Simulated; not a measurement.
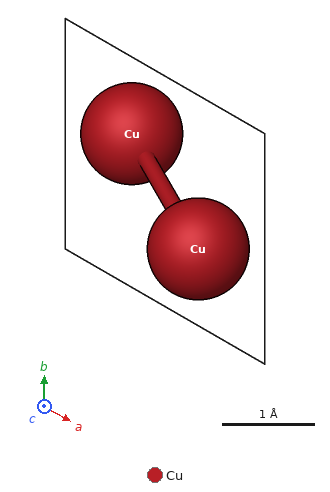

*The input geometry (ball-and-stick view of the cell of the calculation, along the c axis).*

Near neighbours in the crystal (not all of them lie inside the picture): Cu has 12 Cu at 2.50 to 2.51 Å.

# Cu: geometry relaxation (part 1 of 2)

Cu (P6₃/mmc, 2 atoms in the cell), computed with DFT, PBE, plane waves, PAW, PAW set soft_1, no spin polarisation.

The structure was built on a prototype by a generator; it need not be a known phase.

Input:
```yaml
crystal:
  lattice:
    - [2.5123336524, 0.0, 0.0]
    - [-1.2561668262, 2.1757447658, 0.0]
    - [0.0, 0.0, 4.0699805169]
  atoms:
    - { symbol: Cu, position: [0.3333333333, 0.6666666667, 0.25] }
    - { symbol: Cu, position: [0.6666666667, 0.3333333333, 0.75] }
kpoints:
  mp_grid: { grid: [11, 11, 6] }
scf:
  occupations: { method: fermi_dirac, width: 0.03 }
hamiltonian:
  xc: pbe
  pseudopotentials: { kind: paw, paw: { folder: soft_1 } }
output:
  forces: true
  stress: true
  write_density: true
  write_potential: true
  elf: true
  volumetric_format: npy
relax:
  f_tol: 0.005
  max_steps: 80
  cell: {}
basis:
  ecutwfc: "300 eV"
```

Hardware: 1 thread of Arm Neoverse V1, 24 GiB of memory available, shared host.

Command:
```bash
dft run input.yaml --threads 1 --pin off --max-ram 2048MiB --backend cpu --events-out ev --progress --plain --runs-dir out
```

What the program printed:
```
Warning: basis.ecutwfc = 300 eV is below the records' recommended 420 eV, and the density's cutoff is lower with it unless basis.ecutrho_ratio is high enough to keep the records' density cutoff: compare with a run at a higher cutoff
The last accepted step is kept in [file] (removed where the run ends without a failure and the disk answers)
Engine: dft, aarch64-unknown-linux-gnu
Pseudopotentials: kind: paw
Pseudopotential: Cu, paw, valence charge 19, recommended cutoff 420 eV (normal), [file]
Functional definition: PBE
  parameter kappa = 0.804
  parameter beta = 0.06672455060314922
  exchange = pbe_x(kappa = kappa, mu = beta*pi^2/3)
  correlation = pbe_c(beta = beta)
Crystal: 2 atoms, lattice volume = 22.247 Å³
Basis set: ecut = 300 eV, 263 PW (Γ), exchange–correlation on 30×30×48 points (8 copies of the dense FFT grid, shifted against one another)
Bands: 23, of which v1, the nominal top of the filled ones, is band 19 counted from 1 (18 counted from 0)
Symmetry: 24 space group operations
Space group: P63/mmc (ITA 194), of the structure as read, at distance tolerance 2.8e-5 Å
k-points: 64 of 726
Non-local potential: Cu, projectors of the file, l = 0: 3, l = 1: 2, l = 2: 3, l = 3: 1
PAW form: soft (Blöchl's): semilocal exchange-correlation on the pseudo side does not see the compensation charge
PAW one-centre angular grid: Cu, 590 points (default); XC on 64 Gauss nodes
Initial density: superposition of atomic densities (chi_scale 0.1, normalization cell)
Initial wavefunctions: pseudopotential atomic-orbital guess
Functional: x = pbe(κ = 0.804, μ = 0.2195149727645171), c = pbe(β = 0.06672455060314922)
SCF iter   1: F=—  HF=-13251.936286 eV  |F-HF|=—  |Δ(HF+E_count)|=         —  Δρ=2.77e-1  dr2=1.01e1  ethr=3.10e-3  ⟨swp⟩=4.0  Hψ=5228  notcnv=0
preconditioner: auto → none  [metal: Δε(μ)=0.077 eV  Ē_g=10.442 eV  σ=0.030 eV  W_gap=0.45  n_scr=8 (ndim 8)  ℏωp=36.9 eV  f_vac=0.000  D(μ)=0.62/eV (n_scr^D=2)  sad-step TF]
SCF iter   2: F=—  HF=-13250.317283 eV  |F-HF|=—  |Δ(HF+E_count)|=    1.62e0  Δρ=1.09e-1  dr2=1.81e0  ethr=3.10e-3  ⟨swp⟩=2.1  Hψ=2901  notcnv=0  defer=7
SCF iter   3: F=—  HF=-13249.967733 eV  |F-HF|=—  |Δ(HF+E_count)|=   3.50e-1  Δρ=1.97e-2  dr2=6.52e-2  ethr=3.10e-3  ⟨swp⟩=2.1  Hψ=2236  notcnv=0  defer=7
SCF iter   4: F=—  HF=-13249.955853 eV  |F-HF|=—  |Δ(HF+E_count)|=   1.19e-2  Δρ=1.44e-3  dr2=1.20e-4  ethr=1.72e-4  ⟨swp⟩=2.0  Hψ=2268  notcnv=0  defer=7
SCF iter   5: F=—  HF=-13249.956204 eV  |F-HF|=—  |Δ(HF+E_count)|=   3.51e-4  Δρ=1.80e-4  dr2=4.49e-6  ethr=3.16e-7  ⟨swp⟩=2.0  Hψ=2516  notcnv=0  defer=7
SCF iter   6: F=—  HF=-13249.956217 eV  |F-HF|=—  |Δ(HF+E_count)|=   1.31e-5  Δρ=2.39e-5  dr2=8.19e-8  ethr=2.63e-10  ⟨swp⟩=5.5  Hψ=8535  notcnv=0
SCF iter   7: F=-13249.956217 eV  HF=-13249.956217 eV  |F-HF|=3.64e-11  |Δ(HF+E_count)|=   1.23e-8  Δρ=1.08e-6  dr2=1.68e-10  ethr=2.16e-10  ⟨swp⟩=4.6  Hψ=7374  notcnv=0
SCF 1 converged in 7 iterations: F = -13249.956217 eV  dr2 = 1.68e-10
  greatest PAW one-centre occupation: 1.001 electrons in one spin orbital (limit 2), on the Cu atom at site 1 (counted from 0), in its partial waves of l = 0
relax step   1: F+E_penalty+E_count = -13249.95621676 eV  Δ(F+E_penalty+E_count) = +0.000e0 eV  max|allowed force component| = 4.626e-17 eV/Å  Δτ_max = 0.0000 Å  P = +14.502 GPa  Ω = 22.247 Å³  (7 SCF iters, dr2 threshold 1.00e-7 eV, accepted)
Crystal: 2 atoms, lattice volume = 23.139 Å³
Basis set: ecut = 300 eV, 287 PW (Γ), exchange–correlation on 30×30×48 points (8 copies of the dense FFT grid, shifted against one another)
Initial density: handed on by an earlier stage of this run
Initial wavefunctions: those handed on with the density
iter 1 solved again at ethr=6.24e-5 eV; its pass at ethr=3.10e-3 eV (dr2=2.37e-2 eV) is discarded
SCF iter   1: F=—  HF=-13249.868590 eV  |F-HF|=—  |Δ(HF+E_count)|=         —  Δρ=1.24e-2  dr2=2.37e-2  ethr=6.24e-5  ⟨swp⟩=1.0  Hψ=6972  notcnv=0
preconditioner: auto → none  [insulator: Δε(μ)=0.110 eV  Ē_g=11.188 eV  σ=0.030 eV  W_gap=0.67  n_scr=8 (ndim 8)  ℏωp=36.2 eV  f_vac=0.000  D(μ)=0.67/eV (n_scr^D=2)  ε∞_Penn≈11.5]
SCF iter   2: F=—  HF=-13249.863556 eV  |F-HF|=—  |Δ(HF+E_count)|=   5.03e-3  Δρ=1.45e-3  dr2=3.71e-4  ethr=6.24e-5  ⟨swp⟩=2.4  Hψ=2300  notcnv=0
SCF iter   3: F=—  HF=-13249.862984 eV  |F-HF|=—  |Δ(HF+E_count)|=   5.72e-4  Δρ=1.76e-3  dr2=4.50e-4  ethr=9.76e-7  ⟨swp⟩=2.0  Hψ=2692  notcnv=0
SCF iter   4: F=—  HF=-13249.862885 eV  |F-HF|=—  |Δ(HF+E_count)|=   9.89e-5  Δρ=3.88e-5  dr2=8.43e-8  ethr=9.76e-7  ⟨swp⟩=2.3  Hψ=1908  notcnv=0
SCF iter   5: F=—  HF=-13249.862905 eV  |F-HF|=—  |Δ(HF+E_count)|=   2.02e-5  Δρ=7.78e-6  dr2=3.28e-9  ethr=2.22e-10  ⟨swp⟩=2.0  Hψ=2187  notcnv=0
SCF iter   6: F=-13249.862905 eV  HF=-13249.862905 eV  |F-HF|=7.64e-11  |Δ(HF+E_count)|=   6.86e-9  Δρ=9.18e-7  dr2=9.79e-11  ethr=8.63e-12  ⟨swp⟩=3.7  Hψ=6546  notcnv=0
SCF 2 converged in 6 iterations: F = -13249.862905 eV  dr2 = 9.79e-11
relax step   2: F+E_penalty+E_count = -13249.86290514 eV  Δ(F+E_penalty+E_count) = +9.331e-2 eV  max|allowed force component| = 2.776e-17 eV/Å  Δτ_max = 0.0000 Å  P = -0.145 GPa  Ω = 23.139 Å³  energy of the carried Pulay correction = -1.344e-1 eV  (6 SCF iters, dr2 threshold 2.00e-7 eV, accepted)
[... from here on the SCF iterations and repeated set-up lines of each step are left out, up to the last step ...]
SCF 3 converged in 6 iterations: F = -13249.864322 eV  dr2 = 1.06e-14
relax step   3: F+E_penalty+E_count = -13249.86432207 eV  Δ(F+E_penalty+E_count) = -1.417e-3 eV  max|allowed force component| = 3.469e-17 eV/Å  Δτ_max = 0.0000 Å  P = -0.012 GPa  Ω = 23.130 Å³  energy of the carried Pulay correction = -1.330e-1 eV  (6 SCF iters, dr2 threshold 2.00e-7 eV, accepted)
SCF 4 converged in 6 iterations: F = -13249.864462 eV  dr2 = 6.97e-15
relax step   4: F+E_penalty+E_count = -13249.86446201 eV  Δ(F+E_penalty+E_count) = -1.399e-4 eV  max|allowed force component| = 1.388e-17 eV/Å  Δτ_max = 0.0000 Å  P = -0.000 GPa  Ω = 23.129 Å³  energy of the carried Pulay correction = -1.329e-1 eV  (6 SCF iters, accepted)
SCF 5 converged in 7 iterations: F = -13250.020368 eV  dr2 = 4.37e-12
relax step   5: F+E_penalty+E_count = -13250.02036826 eV  Δ(F+E_penalty+E_count) = -1.559e-1 eV  max|allowed force component| = 1.619e-17 eV/Å  Δτ_max = 0.0000 Å  P = +7.244 GPa  Ω = 23.129 Å³  stress off target by 9.03e0 GPa  SCF on the basis re-selected at this cell (its energy is not comparable with the rows above)  (7 SCF iters)
SCF 6 converged in 6 iterations: F = -13249.967204 eV  dr2 = 1.29e-12
relax step   6: F+E_penalty+E_count = -13249.96720375 eV  Δ(F+E_penalty+E_count) = +5.316e-2 eV  max|allowed force component| = 1.850e-17 eV/Å  Δτ_max = 0.0000 Å  P = +2.458 GPa  Ω = 23.587 Å³  energy of the carried Pulay correction = -6.772e-2 eV  (6 SCF iters, dr2 threshold 2.00e-7 eV, accepted)
SCF 7 converged in 6 iterations: F = -13249.928870 eV  dr2 = 1.61e-12
relax step   7: F+E_penalty+E_count = -13249.92887011 eV  Δ(F+E_penalty+E_count) = +3.833e-2 eV  max|allowed force component| = 3.007e-17 eV/Å  Δτ_max = 0.0000 Å  P = -0.212 GPa  Ω = 23.848 Å³  energy of the carried Pulay correction = -1.079e-1 eV  (6 SCF iters, dr2 threshold 2.00e-7 eV, accepted)
SCF 8 converged in 6 iterations: F = -13249.932197 eV  dr2 = 4.60e-14
relax step   8: F+E_penalty+E_count = -13249.93219660 eV  Δ(F+E_penalty+E_count) = -3.326e-3 eV  max|allowed force component| = 2.776e-17 eV/Å  Δτ_max = 0.0000 Å  P = +0.005 GPa  Ω = 23.827 Å³  energy of the carried Pulay correction = -1.046e-1 eV  (6 SCF iters, dr2 threshold 2.00e-7 eV, accepted)
SCF 9 converged in 8 iterations: F = -13250.040960 eV  dr2 = 3.17e-13
relax step   9: F+E_penalty+E_count = -13250.04095999 eV  Δ(F+E_penalty+E_count) = -1.088e-1 eV  max|allowed force component| = 1.388e-17 eV/Å  Δτ_max = 0.0000 Å  P = +2.520 GPa  Ω = 23.827 Å³  stress off target by 3.70e0 GPa  SCF on the basis re-selected at this cell (its energy is not comparable with the rows above)  (8 SCF iters)
SCF 10 converged in 6 iterations: F = -13250.009772 eV  dr2 = 7.42e-13
relax step  10: F+E_penalty+E_count = -13250.00977175 eV  Δ(F+E_penalty+E_count) = +3.119e-2 eV  max|allowed force component| = 9.252e-18 eV/Å  Δτ_max = 0.0000 Å  P = +0.722 GPa  Ω = 24.069 Å³  energy of the carried Pulay correction = -3.401e-2 eV  (6 SCF iters, dr2 threshold 2.00e-7 eV, accepted)
SCF 11 converged in 6 iterations: F = -13249.996501 eV  dr2 = 1.55e-13
relax step  11: F+E_penalty+E_count = -13249.99650137 eV  Δ(F+E_penalty+E_count) = +1.327e-2 eV  max|allowed force component| = 1.156e-17 eV/Å  Δτ_max = 0.0000 Å  P = +0.043 GPa  Ω = 24.162 Å³  energy of the carried Pulay correction = -4.751e-2 eV  (6 SCF iters, dr2 threshold 2.00e-7 eV, accepted)
SCF 12 converged in 8 iterations: F = -13249.995648 eV  dr2 = 4.44e-19
relax step  12: F+E_penalty+E_count = -13249.99564764 eV  Δ(F+E_penalty+E_count) = +8.537e-4 eV  max|allowed force component| = 5.320e-17 eV/Å  Δτ_max = 0.0000 Å  P = +0.000 GPa  Ω = 24.168 Å³  energy of the carried Pulay correction = -4.836e-2 eV  (8 SCF iters, accepted)
SCF 13 converged in 6 iterations: F = -13250.048277 eV  dr2 = 2.18e-13
relax step  13: F+E_penalty+E_count = -13250.04827674 eV  Δ(F+E_penalty+E_count) = -5.263e-2 eV  max|allowed force component| = 5.782e-17 eV/Å  Δτ_max = 0.0000 Å  P = +0.406 GPa  Ω = 24.168 Å³  stress off target by 1.08e0 GPa  SCF on the basis re-selected at this cell (its energy is not comparable with the rows above)  (6 SCF iters)
SCF 14 converged in 6 iterations: F = -13250.041010 eV  dr2 = 1.44e-14
relax step  14: F+E_penalty+E_count = -13250.04101043 eV  Δ(F+E_penalty+E_count) = +7.266e-3 eV  max|allowed force component| = 3.238e-17 eV/Å  Δτ_max = 0.0000 Å  P = +0.053 GPa  Ω = 24.224 Å³  energy of the carried Pulay correction = -7.479e-3 eV  (6 SCF iters, dr2 threshold 2.00e-7 eV, accepted)
SCF 15 converged in 8 iterations: F = -13250.039925 eV  dr2 = 1.05e-18
relax step  15: F+E_penalty+E_count = -13250.03992505 eV  Δ(F+E_penalty+E_count) = +1.085e-3 eV  max|allowed force component| = 1.850e-17 eV/Å  Δτ_max = 0.0000 Å  P = +0.001 GPa  Ω = 24.232 Å³  energy of the carried Pulay correction = -8.566e-3 eV  (8 SCF iters, accepted)
SCF 16 converged in 6 iterations: F = -13250.047359 eV  dr2 = 1.41e-14
relax step  16: F+E_penalty+E_count = -13250.04735857 eV  Δ(F+E_penalty+E_count) = -7.434e-3 eV  max|allowed force component| = 1.388e-17 eV/Å  Δτ_max = 0.0000 Å  P = +0.029 GPa  Ω = 24.232 Å³  stress off target by 3.68e-1 GPa  SCF on the basis re-selected at this cell (its energy is not comparable with the rows above)  (6 SCF iters)
SCF 17 converged in 6 iterations: F = -13250.046547 eV  dr2 = 6.35e-15
relax step  17: F+E_penalty+E_count = -13250.04654730 eV  Δ(F+E_penalty+E_count) = +8.113e-4 eV  max|allowed force component| = 2.776e-17 eV/Å  Δτ_max = 0.0000 Å  P = -0.004 GPa  Ω = 24.238 Å³  energy of the carried Pulay correction = -8.462e-4 eV  (6 SCF iters, dr2 threshold 2.00e-7 eV, accepted)
SCF 18 converged in 7 iterations: F = -13250.048904 eV  dr2 = 1.52e-12
relax step  18: F+E_penalty+E_count = -13250.04890422 eV  Δ(F+E_penalty+E_count) = -2.357e-3 eV  max|allowed force component| = 3.469e-17 eV/Å  Δτ_max = 0.0000 Å  P = -0.007 GPa  Ω = 24.238 Å³  stress off target by 1.72e-1 GPa  SCF on the basis re-selected at this cell (its energy is not comparable with the rows above)  (7 SCF iters)
SCF 19 converged in 6 iterations: F = -13250.048963 eV  dr2 = 6.33e-14
relax step  19: F+E_penalty+E_count = -13250.04896277 eV  Δ(F+E_penalty+E_count) = -5.856e-5 eV  max|allowed force component| = 2.313e-18 eV/Å  Δτ_max = 0.0000 Å  P = -0.001 GPa  Ω = 24.237 Å³  energy of the carried Pulay correction = +4.878e-5 eV  (6 SCF iters, accepted)
SCF 20 converged in 6 iterations: F = -13250.047314 eV  dr2 = 6.62e-13
relax step  20: F+E_penalty+E_count = -13250.04731404 eV  Δ(F+E_penalty+E_count) = +1.649e-3 eV  max|allowed force component| = 8.095e-18 eV/Å  Δτ_max = 0.0000 Å  P = -0.002 GPa  Ω = 24.237 Å³  stress off target by 9.08e-2 GPa  SCF on the basis re-selected at this cell (its energy is not comparable with the rows above)  (6 SCF iters)
SCF 21 converged in 6 iterations: F = -13250.047317 eV  dr2 = 7.65e-16
relax step  21: F+E_penalty+E_count = -13250.04731665 eV  Δ(F+E_penalty+E_count) = -2.610e-6 eV  max|allowed force component| = 1.619e-17 eV/Å  Δτ_max = 0.0000 Å  P = +0.000 GPa  Ω = 24.237 Å³  energy of the carried Pulay correction = +1.184e-8 eV  (6 SCF iters, accepted)
iter 1 solved again at ethr=2.55e-10 eV; its pass at ethr=3.10e-3 eV (dr2=9.70e-8 eV) is discarded
SCF iter   1: F=—  HF=-13250.047845 eV  |F-HF|=—  |Δ(HF+E_count)|=         —  Δρ=8.40e-6  dr2=4.35e-9  ethr=2.55e-10  ⟨swp⟩=3.1  Hψ=9440  notcnv=0
SCF iter   2: F=—  HF=-13250.047866 eV  |F-HF|=—  |Δ(HF+E_count)|=   2.10e-5  Δρ=1.04e-5  dr2=1.35e-8  ethr=1.15e-11  ⟨swp⟩=2.0  Hψ=2696  notcnv=0
SCF iter   3: F=—  HF=-13250.047866 eV  |F-HF|=—  |Δ(HF+E_count)|=  1.87e-10  Δρ=5.93e-6  dr2=4.50e-9  ethr=1.15e-11  ⟨swp⟩=2.0  Hψ=2182  notcnv=0
iter 4 did not close the SCF: its close was put off for the readings that it lacked (scf_convergence_deferred on its scf_iter line)
SCF iter   4: F=-13250.047866 eV  HF=-13250.047866 eV  |F-HF|=1.82e-12  |Δ(HF+E_count)|=   1.40e-9  Δρ=1.65e-7  dr2=4.19e-12  ethr=1.15e-11  ⟨swp⟩=2.0  Hψ=2125  notcnv=0
iter 5 did not close the SCF: its close was put off for the readings that it lacked (scf_convergence_deferred on its scf_iter line)
SCF iter   5: F=-13250.047866 eV  HF=-13250.047866 eV  |F-HF|=3.64e-12  |Δ(HF+E_count)|=  9.09e-12  Δρ=9.78e-9  dr2=7.74e-15  ethr=1.00e-12  ⟨swp⟩=1.0  Hψ=1472  notcnv=0
iter 6 did not close the SCF: its close was put off for the readings that it lacked (scf_convergence_deferred on its scf_iter line)
SCF iter   6: F=-13250.047866 eV  HF=-13250.047866 eV  |F-HF|=7.28e-12  |Δ(HF+E_count)|=  3.64e-12  Δρ=1.55e-9  dr2=1.83e-16  ethr=1.00e-12  ⟨swp⟩=1.0  Hψ=1472  notcnv=0
iter 7 did not close the SCF: its close was put off for the readings that it lacked (scf_convergence_deferred on its scf_iter line)
SCF iter   7: F=-13250.047866 eV  HF=-13250.047866 eV  |F-HF|=1.82e-12  |Δ(HF+E_count)|=  3.64e-12  Δρ=1.29e-10  dr2=2.95e-18  ethr=1.00e-12  ⟨swp⟩=1.0  Hψ=1472  notcnv=0
SCF iter   8: F=-13250.047866 eV  HF=-13250.047866 eV  |F-HF|=0.00e0  |Δ(HF+E_count)|=  1.82e-12  Δρ=1.72e-11  dr2=5.15e-20  ethr=1.00e-12  ⟨swp⟩=1.0  Hψ=3200  notcnv=0
SCF 22 converged in 8 iterations: F = -13250.047866 eV  dr2 = 5.15e-20
relax step  22: F+E_penalty+E_count = -13250.04786570 eV  Δ(F+E_penalty+E_count) = -5.490e-4 eV  max|allowed force component| = 1.850e-17 eV/Å  Δτ_max = 0.0000 Å  P = -0.001 GPa  Ω = 24.237 Å³  stress off target by 4.61e-2 GPa  SCF on the basis re-selected at this cell (its energy is not comparable with the rows above)  (8 SCF iters)
```

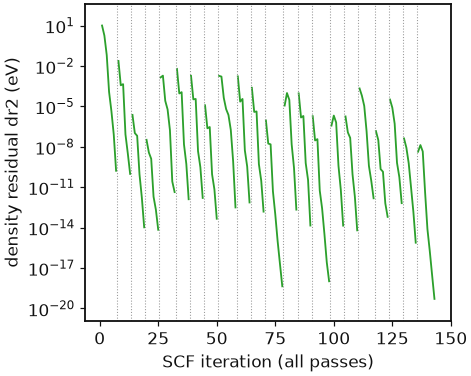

*Convergence of the self-consistent field: density residual dr2 against the SCF iteration. The dotted lines part the SCF passes of the relaxation: geometry steps, rejected trials and re-solves on a re-selected basis.*

The 22 passes take 6 to 8 iterations each, 143 in all.

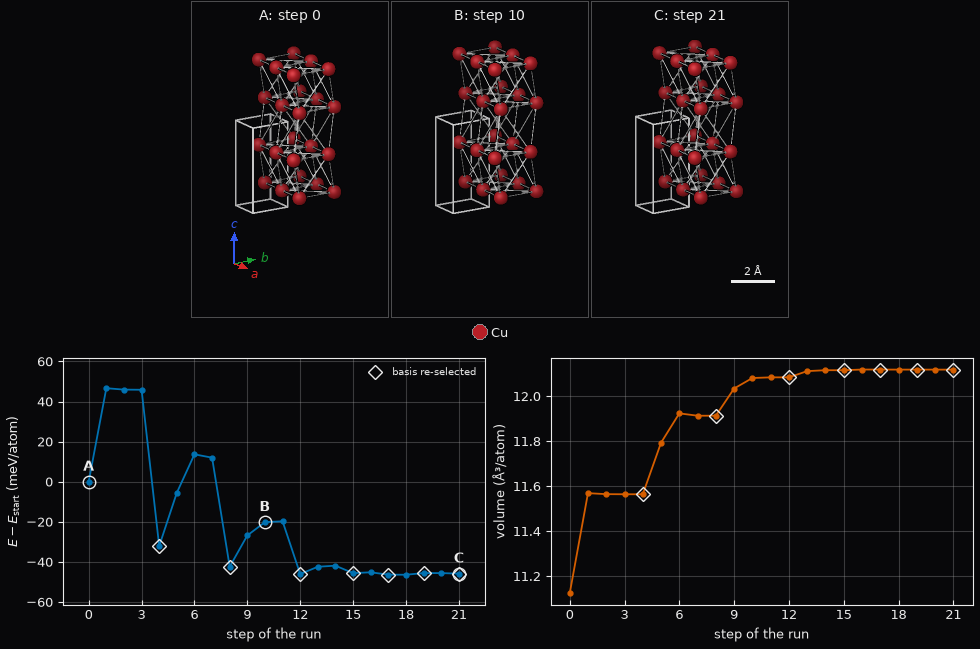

*Frames of the relaxation (ball-and-stick view of the cell of the calculation, repeated 3 × 2 × 2, seen slightly off an axis) above the curves, on which the letters mark them (the first geometry is step 0 here and step 1 in the log).*

The run behind this (2 atoms in its input) needed 30 s of wall time on one thread of Arm Neoverse V1. The machine was shared, so the time is rough. The program was a development build.
